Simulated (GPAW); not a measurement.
# Geometry or basis: what sets the conductance of a Sn chain with a Se atom on top of one atom

How well does a Sn chain with a Se atom on top of one atom conduct once its atoms have relaxed, and how much do cheaper levels lose?

Method: GPAW LCAO, PAW setups; relaxation of the junction within the symmetry of its start, lead ends held, in the first sound run; inputs show where later runs differ, in GPAW 26.7.0.

## 1. The starting structure

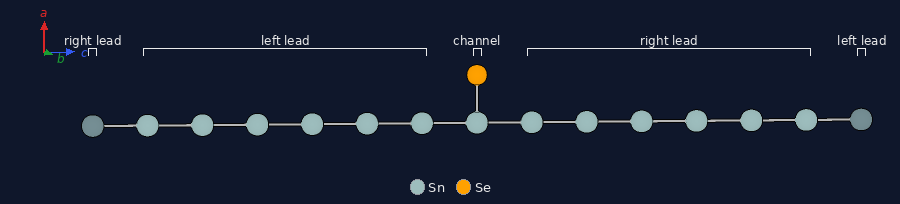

The cell as given, from the side, with the c axis across the page (tin teal, selenium orange). Some periodic images of atoms are drawn too.

The cell holds 14 atoms: 13 Sn and 1 Se. Its edges and angles: a = 9.000 Å, b = 9.000 Å, c = 35.750 Å, α = 90.0°, β = 90.0°, γ = 90.0°. Regions: left lead, 6 atoms (6 Sn); channel, 2 atoms (1 Sn and 1 Se); right lead, 6 atoms (6 Sn). Vacuum lies along a and b. The structure is stacked along c, and the current runs across the ab planes.

## 2. Relaxation

Transmission follows bond lengths closely, so the atoms between the held lead ends are relaxed first, within whatever symmetry the start has.

File run.py:

```python
import json
from ase import Atoms
from ase.constraints import FixAtoms
from ase.optimize import BFGS
from gpaw import GPAW, FermiDirac

device = Atoms(
    ['Sn', 'Sn', 'Sn', 'Sn', 'Sn', 'Sn', 'Sn', 'Se', 'Sn', 'Sn', 'Sn', 'Sn', 'Sn', 'Sn'],
    positions=[
        [4.50000, 4.50000, 1.37500],
        [4.50000, 4.50000, 4.12500],
        [4.50000, 4.50000, 6.87500],
        [4.50000, 4.50000, 9.62500],
        [4.50000, 4.50000, 12.37500],
        [4.50000, 4.50000, 15.12500],
        [4.50000, 4.50000, 17.87500],
        [6.87190, 4.50000, 17.87500],
        [4.50000, 4.50000, 20.62500],
        [4.50000, 4.50000, 23.37500],
        [4.50000, 4.50000, 26.12500],
        [4.50000, 4.50000, 28.87500],
        [4.50000, 4.50000, 31.62500],
        [4.50000, 4.50000, 34.37500]],
    cell=[[9.0, 0.0, 0.0], [0.0, 9.0, 0.0], [0.0, 0.0, 35.75]],
    pbc=True)

device.set_constraint(FixAtoms([0, 1, 2, 3, 4, 9, 10, 11, 12, 13]))
device.calc = GPAW(mode='lcao', basis='dzp', xc='PBE', h=0.18,
                   kpts={'size': (1, 1, 2), 'gamma': True},
                   symmetry={'tolerance': 1e-3, 'extra_ids': [1, 1, 1, 1, 1, 0, 0, 0, 0, 1, 1, 1, 1, 1]},
                   occupations=FermiDirac(0.1), maxiter=250,
                   mixer=dict(beta=0.1, nmaxold=8, weight=100.0),
                   convergence=dict(density=0.0001), txt='relax.txt')
path = []
opt = BFGS(device, maxstep=0.15)
opt.attach(lambda: path.append((device.get_potential_energy(), device.positions.tolist(), device.get_forces().tolist())))
relaxed = bool(opt.run(fmax=0.05, steps=50))
json.dump(dict(relaxed=relaxed, path=path, positions=device.positions.tolist(), moments=device.get_magnetic_moments().tolist(),
               forces=device.get_forces(apply_constraint=False).tolist()), open('result.json', 'w'))
```

The run is started by

```bash
OMP_NUM_THREADS=1 OPENBLAS_NUM_THREADS=1 python run.py
```

The program printed:

```text
Step          Energy          fmax
BFGS:    0      -33.398881        1.992059
BFGS:    1      -33.489291        1.243875
BFGS:    2      -33.574490        0.546258
BFGS:    3      -33.597133        0.651152
BFGS:    4      -33.628443        0.982889
BFGS:    5      -33.677379        1.071801
BFGS:    6      -33.760618        1.241792
BFGS:    7      -33.898931        1.717514
BFGS:    8      -34.042499        1.814992
BFGS:    9      -34.167027        1.580987
BFGS:   10      -34.295126        1.163623
BFGS:   11      -34.484743        0.992264
BFGS:   12      -34.598617        0.553886
BFGS:   13      -34.621696        0.285223
BFGS:   14      -34.625953        0.077204
BFGS:   15      -34.626382        0.069774
BFGS:   16      -34.626347        0.043002
```

The job ended after 9.2 min (1 thread of Arm Neoverse V2, shared host; peak memory 1.6 GiB).

The steps of the relaxation:

```
step  energy less that of the first step (eV)  largest force (eV/Å)
   1                                   0.0000                1.9921
   2                                  -0.0908                1.2439
   3                                  -0.1783                0.5463
   4                                  -0.2034                0.6512
   5                                  -0.2397                0.9829
   6                                  -0.2972                1.0718
   7                                  -0.3908                1.2418
   8                                  -0.5398                1.7175
   9                                  -0.6888                1.8150
  10                                  -0.8154                1.5810
  11                                  -0.9426                1.1636
  12                                  -1.1273                0.9923
  13                                  -1.2310                0.5539
  14                                  -1.2475                0.2852
  15                                  -1.2486                0.0772
  16                                  -1.2491                0.0698
  17                                  -1.2493                0.0430
```

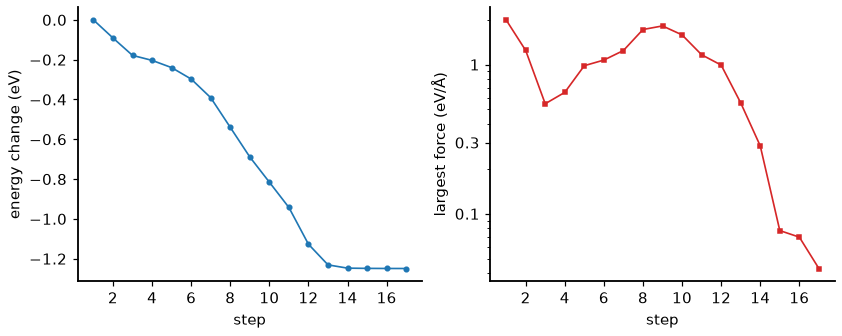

Energy and largest force along the relaxation.

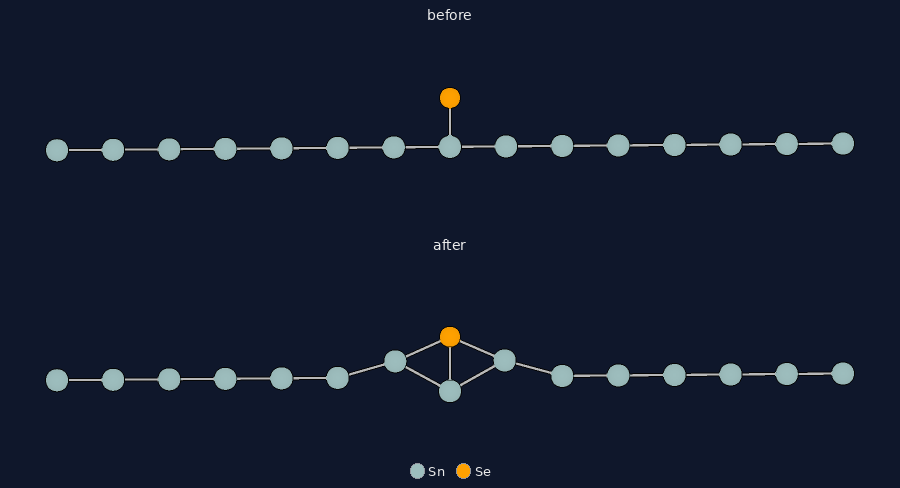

Before and after, at one scale.

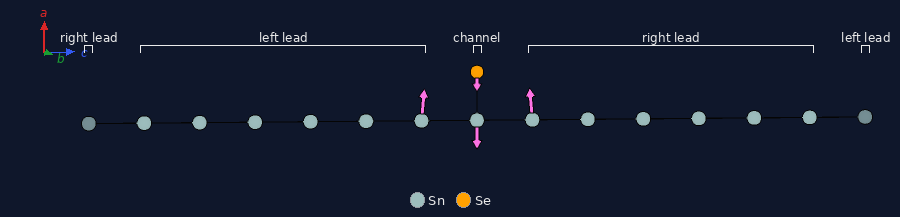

Displacements in the relaxation, exaggerated; the longest in the cell stands for 0.78 Å. Some periodic images of atoms are drawn too.

The atoms that moved most (Å):

```
atom      dx     dy      dz  length
 Sn6   0.775  0.000   0.070   0.778
 Sn9   0.775  0.000  -0.070   0.778
 Sn7  -0.687  0.000   0.000   0.687
 Se8  -0.431  0.000   0.000   0.431
```

The relaxation lowered the energy of the cell by 1.25 eV (energies extrapolated to zero smearing; the optimiser's log prints free energies). The largest force left on a free atom is 0.043 eV/Å.

## 3. Double-zeta polarised basis

The script solves lead and junction separately, takes H and S in the orbital basis, and joins semi-infinite leads through their self-energies; the dzp basis is the working standard.

This step: GPAW LCAO, PAW setups; Landauer transmission from Green's functions with principal layers (ASE), zero bias (GPAW 26.7.0).

File run.py:

```python
import json
import numpy as np
from ase import Atoms
from ase.transport.calculators import TransportCalculator
from gpaw import GPAW, FermiDirac
from gpaw.lcao.tools import get_lcao_hamiltonian
from scipy.linalg import eigh

# The junction with lead layers at both ends, along the third cell vector
device = Atoms(
    ['Sn', 'Sn', 'Sn', 'Sn', 'Sn', 'Sn', 'Sn', 'Se', 'Sn', 'Sn', 'Sn', 'Sn', 'Sn', 'Sn'],
    positions=[
        [4.50000, 4.50000, 1.37500],
        [4.50000, 4.50000, 4.12500],
        [4.50000, 4.50000, 6.87500],
        [4.50000, 4.50000, 9.62500],
        [4.50000, 4.50000, 12.37500],
        [5.27528, 4.50000, 15.19540],
        [3.81304, 4.50000, 17.87500],
        [6.44046, 4.50000, 17.87500],
        [5.27528, 4.50000, 20.55460],
        [4.50000, 4.50000, 23.37500],
        [4.50000, 4.50000, 26.12500],
        [4.50000, 4.50000, 28.87500],
        [4.50000, 4.50000, 31.62500],
        [4.50000, 4.50000, 34.37500]],
    cell=[[9.0, 0.0, 0.0], [0.0, 9.0, 0.0], [0.0, 0.0, 35.75]],
    pbc=True)

# One principal layer of the lead: the first 3 atoms of the device
lead = Atoms(
    ['Sn', 'Sn', 'Sn'],
    positions=[
        [4.50000, 4.50000, 1.37500],
        [4.50000, 4.50000, 4.12500],
        [4.50000, 4.50000, 6.87500]],
    cell=[[9.0, 0.0, 0.0], [0.0, 9.0, 0.0], [0.0, 0.0, 8.25]],
    pbc=True)

settings = dict(mode='lcao', basis='dzp', xc='PBE', h=0.2,
                occupations=FermiDirac(0.1), maxiter=250,
                mixer=dict(beta=0.1, nmaxold=8, weight=100.0),
                convergence=dict(density=0.0001))
energies = np.arange(-2, 2 + 1e-9, 0.025)
eta = 0.0001
n1, n2 = 1, 1
# k and -k transmit alike, so half of the mesh across the current serves
mesh = [(i, j) for i in range(n1) for j in range(n2) if (i, j) <= (-i % n1, -j % n2)]
weights = np.array([1 if (i, j) == (-i % n1, -j % n2) else 2 for i, j in mesh]) / (n1 * n2)

# [... helper functions left out ...]
fermi_lead = ground_state(lead, (1, 1, 14), 'lead.txt')
fermi_device = ground_state(device, (1, 1, 2), 'device.txt')
# [... loop over the mesh left out, but for ...]
        # Shift the lead onto the potential of the device's first layer
        shift = ((H[:, 0, 0] - H0[:, 0, 0]) / S0[0, 0]).real.mean()
# [...]
kT = 8.617333e-5 * 300
bias = [0.1, 0.2, 0.5, 1.0, 1.5, 2.0]
# [... integrals and printing left out ...]
```

The program printed:

```text
basis functions: device 312, principal layer 69
Fermi level: lead -2.9469 eV, device -2.7518 eV; lead shifted by 0.0075 eV
largest coupling past the next layer 3.84e-07 eV, largest misfit of the first layer 0.017 eV
  E-E_F (eV)   T (one spin)  [channel counts left out]
    -2.000    5.1671e-01
    -1.975    5.1155e-01
    -1.950    5.0537e-01
    -1.925    4.9817e-01
    -1.900    4.8992e-01
    -1.875    4.8056e-01
    -1.850    4.7002e-01
    -1.825    4.5818e-01
    -1.800    4.4490e-01
    -1.775    4.2999e-01
    -1.750    4.1319e-01
    -1.725    3.9420e-01
    -1.700    3.7260e-01
    -1.675    3.4786e-01
    -1.650    3.1929e-01
    -1.625    2.8606e-01
[...]
1.825    1.7312e+00
     1.850    1.7035e+00
     1.875    1.6763e+00
     1.900    1.6495e+00
     1.925    1.6232e+00
     1.950    1.5974e+00
     1.975    1.5720e+00
     2.000    1.5470e+00
conductance at 300 K: 1.428 G0 a cell; thermopower 0.7191 uV/K
current from the zero-bias T(E) at 0.1 V: 11.055 uA
current from the zero-bias T(E) at 0.2 V: 22.062 uA
current from the zero-bias T(E) at 0.5 V: 55.061 uA
current from the zero-bias T(E) at 1.0 V: 116.86 uA
current from the zero-bias T(E) at 1.5 V: 183.91 uA
current from the zero-bias T(E) at 2.0 V: 248.59 uA
```

It took 53 s on 1 thread; peak memory 1.2 GiB.

Numbers from this step:

* conductance: 1.428 G₀
* largest coupling past the next principal layer: 3.84e-7 eV
* largest misfit of the first principal layer: 0.01729 eV
* shift that aligns the lead: 0.007522 eV
* basis functions of the junction: 312
* basis functions of a principal layer: 69
* transmission at the Fermi level (one spin): 1.432

One spin. The transmission, zone mean by energy, zero at the Fermi level:

```
energy (eV)  transmission, zone mean
    -2.0000                    0.517
    -1.7500                    0.413
    -1.5000                   0.0309
    -1.3250                    0.995
    -1.2500                    0.893
    -1.0000                    0.662
    -0.7500                    0.681
    -0.5000                     1.04
    -0.2500                     1.33
     0.0000                     1.43
     0.2500                     1.54
     0.5000                     2.41
     0.7500                     2.72
     0.8500                     2.74
     1.0000                     2.69
     1.2500                     2.45
     1.5000                     2.13
     1.7500                     1.82
     2.0000                     1.55
```

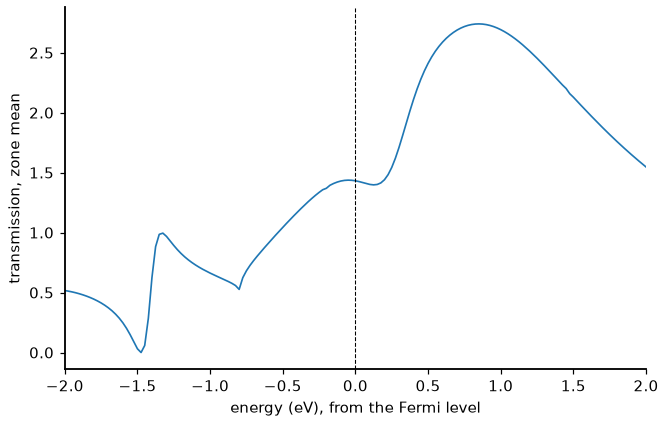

Transmission, zone mean against energy.

Not self-consistent under bias; the bias window is split evenly. Table of current through one cell, from the zero-bias transmission by bias:

```
bias (V)  current through one cell, from the zero-bias transmission (μA)
   0.100                                                            11.1
   0.200                                                            22.1
   0.500                                                            55.1
   1.000                                                             117
   1.500                                                             184
   2.000                                                             249
```

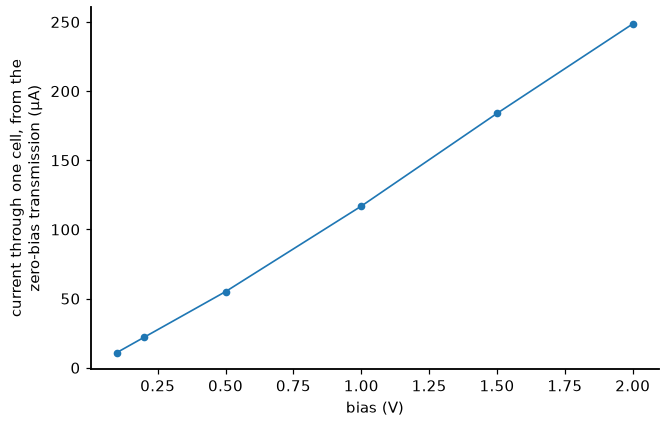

Current through one cell, from the zero-bias transmission, plotted against bias.

The transmission of the three most open eigenchannels by energy, zero at the Fermi level:

```
energy (eV)  channel 1  channel 2  channel 3
     -2.000      0.517          0          0
     -1.800      0.445          0          0
     -1.600      0.247          0          0
     -1.400      0.626          0          0
     -1.200      0.826          0          0
     -1.000      0.662          0          0
     -0.800      0.525     7.2e-4     2.2e-4
     -0.600      0.707      0.125     0.0778
     -0.400      0.793      0.209      0.167
     -0.200      0.854      0.296      0.220
      0.000      0.904      0.394      0.134
      0.200      0.936      0.494     0.0108
      0.400      0.960      0.599      0.551
      0.600      0.988      0.908      0.693
      0.800      0.995      0.992      0.748
      1.000      0.986      0.937      0.770
      1.200      0.903      0.834      0.775
      1.400      0.771      0.759      0.733
      1.600      0.759      0.647      0.595
      1.800      0.741      0.576      0.442
      2.000      0.718      0.514      0.315
```

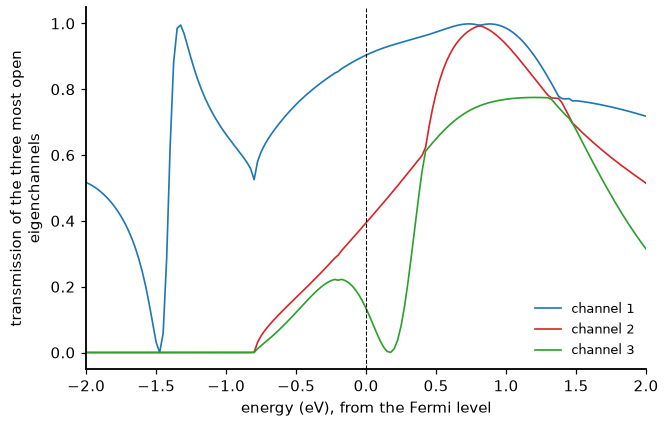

Transmission of the three most open eigenchannels against energy.

Couplings past the next layer reach 3.8e-7 eV, small enough to drop; the matrix elements of the cell's first layer differ from the bulk lead's by up to 0.017 eV. That layer keeps its own values in the calculation, and only beyond it is the lead taken as perfect. The Fermi levels of lead and junction count from different zeros of potential, one for each periodic cell; with both set to zero, the small remaining shift is what aligns them. By hand: G = 1.428 × 77.48 μS = 111 μS, a resistance of 9.04 kΩ; at 0.1 V a linear junction would pass 11.1 μA, and the integral over the bias window gives 11.1 μA.

## 4. Single-zeta polarised basis

One radial function a shell plus polarisation makes the matrices smaller; the question is what that costs.

Changes to run.py since step 3:

```diff
@@ -39,3 +39,3 @@
 
-settings = dict(mode='lcao', basis='dzp', xc='PBE', h=0.2,
+settings = dict(mode='lcao', basis='szp(dzp)', xc='PBE', h=0.2,
                 occupations=FermiDirac(0.1), maxiter=250,
```

The program printed:

```text
basis functions: device 191, principal layer 42
Fermi level: lead -3.2113 eV, device -2.9614 eV; lead shifted by 0.0025 eV
largest coupling past the next layer 3.63e-07 eV, largest misfit of the first layer 0.018 eV
  E-E_F (eV)   T (one spin)  channels
    -2.000    4.5747e-01    1.0000
    -1.975    4.5451e-01    1.0000
    -1.950    4.5036e-01    1.0000
    -1.925    4.4503e-01    1.0000
    -1.900    4.3847e-01    1.0000
    -1.875    4.3064e-01    1.0000
    -1.850    4.2144e-01    1.0000
    -1.825    4.1075e-01    1.0000
    -1.800    3.9841e-01    1.0000
    -1.775    3.8420e-01    1.0000
    -1.750    3.6785e-01    1.0000
    -1.725    3.4900e-01    1.0000
    -1.700    3.2719e-01    1.0000
    -1.675    3.0183e-01    1.0000
    -1.650    2.7219e-01    1.0000
    -1.625    2.3739e-01    1.0000
[...]
1.825    1.6890e+00    3.0000
     1.850    1.6630e+00    3.0000
     1.875    1.6375e+00    3.0000
     1.900    1.6125e+00    3.0000
     1.925    1.5881e+00    3.0000
     1.950    1.5641e+00    3.0000
     1.975    1.5407e+00    3.0000
     2.000    1.5178e+00    3.0000
conductance at 300 K: 1.5396 G0 a cell; thermopower 0.6168 uV/K
current from the zero-bias T(E) at 0.1 V: 11.911 uA
current from the zero-bias T(E) at 0.2 V: 23.722 uA
current from the zero-bias T(E) at 0.5 V: 58.229 uA
current from the zero-bias T(E) at 1.0 V: 120.06 uA
current from the zero-bias T(E) at 1.5 V: 187.53 uA
current from the zero-bias T(E) at 2.0 V: 252.12 uA
```

The job ended after 36 s (1 thread; peak memory 1.2 GiB).

This step gave:

| Item | Value |
| --- | --- |
| conductance | 1.540 G₀ |
| largest coupling past the next principal layer | 3.63e-7 eV |
| largest misfit of the first principal layer | 0.01778 eV |
| shift that aligns the lead | 0.002471 eV |
| basis functions of the junction | 191 |
| basis functions of a principal layer | 42 |
| transmission at the Fermi level (one spin) | 1.546 |
| open channels of the lead at the Fermi level (one spin) | 3 |

One spin. Table of transmission, zone mean by energy, zero at the Fermi level:

```
energy (eV)  transmission, zone mean
    -2.0000                    0.457
    -1.7500                    0.368
    -1.5000                  0.00237
    -1.3500                    0.998
    -1.2500                    0.873
    -1.0000                    0.662
    -0.7500                    0.663
    -0.5000                     1.07
    -0.2500                     1.40
     0.0000                     1.55
     0.2500                     1.51
     0.5000                     2.41
     0.7500                     2.73
     0.8250                     2.74
     1.0000                     2.67
     1.2500                     2.41
     1.5000                     2.08
     1.7500                     1.77
     2.0000                     1.52
```

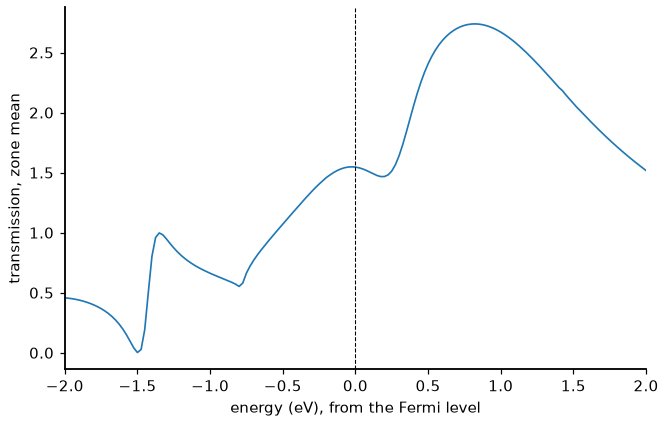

Transmission, zone mean, plotted against energy.

Crossings of the lead's bands, unfolded to its shortest repeat. Open channels, zone mean against energy, zero at the Fermi level:

```
energy (eV)  open channels, zone mean
     -2.000                         1
     -1.800                         1
     -1.600                         1
     -1.400                         1
     -1.200                         1
     -1.000                         1
     -0.800                         1
     -0.600                         3
     -0.400                         3
     -0.200                         3
      0.000                         3
      0.200                         3
      0.400                         3
      0.600                         3
      0.800                         3
      1.000                         3
      1.200                         3
      1.400                         3
      1.600                         3
      1.800                         3
      2.000                         3
```

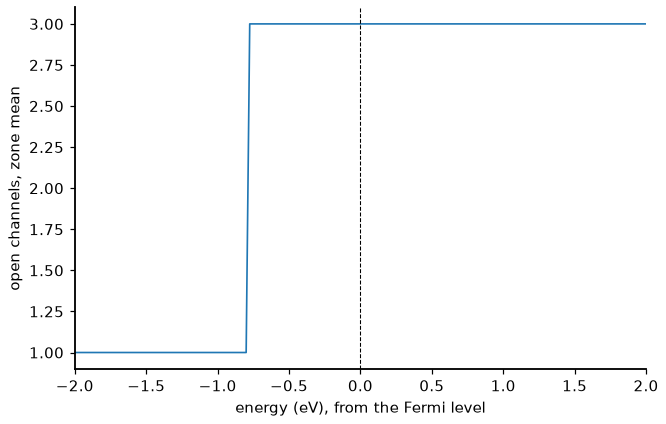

Open channels, zone mean, plotted against energy.

Not self-consistent under bias; the bias window is split evenly. Table of current through one cell, from the zero-bias transmission by bias:

```
bias (V)  current through one cell, from the zero-bias transmission (μA)
   0.100                                                            11.9
   0.200                                                            23.7
   0.500                                                            58.2
   1.000                                                             120
   1.500                                                             188
   2.000                                                             252
```

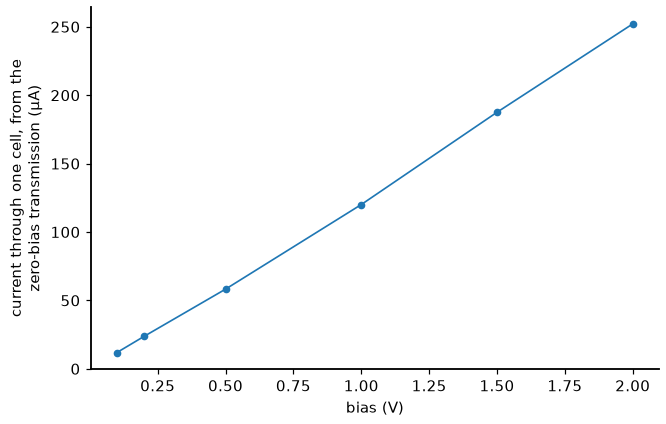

Current through one cell, from the zero-bias transmission against bias.

Transmission of the three most open eigenchannels against energy, zero at the Fermi level:

```
energy (eV)  channel 1  channel 2  channel 3
     -2.000      0.457          0          0
     -1.800      0.398          0          0
     -1.600      0.196          0          0
     -1.400      0.805          0          0
     -1.200      0.812          0          0
     -1.000      0.662          0          0
     -0.800      0.553     6.5e-9     1.7e-9
     -0.600      0.709      0.129     0.0913
     -0.400      0.793      0.218      0.199
     -0.200      0.856      0.317      0.286
      0.000      0.906      0.421      0.219
      0.200      0.939      0.525    0.00350
      0.400      0.966      0.628      0.462
      0.600      0.993      0.897      0.712
      0.800      0.993      0.988      0.756
      1.000      0.982      0.915      0.773
      1.200      0.889      0.806      0.777
      1.400      0.771      0.734      0.704
      1.600      0.761      0.623      0.565
      1.800      0.744      0.558      0.413
      2.000      0.722      0.504      0.292
```

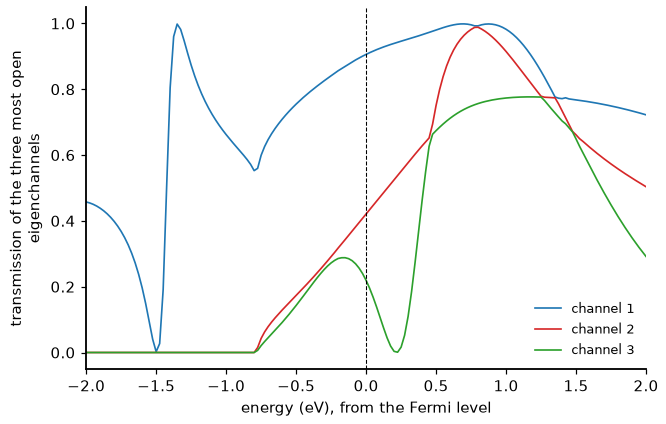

Transmission of the three most open eigenchannels against energy.

The conductance, 1.54 G₀, lies 7.8 % above that of the dzp run.

(Part 1 of 2 ends here.)

[Logs are printed without paths, hosts, clocks, repeated set-up lines and the standing remarks that a program may print on its own settings, such as how far it seeks lower states.]

[Hosts, paths, dates, database ids (printed as entryN), source tags and the programs' standing remarks are cut or masked in the printed files.]
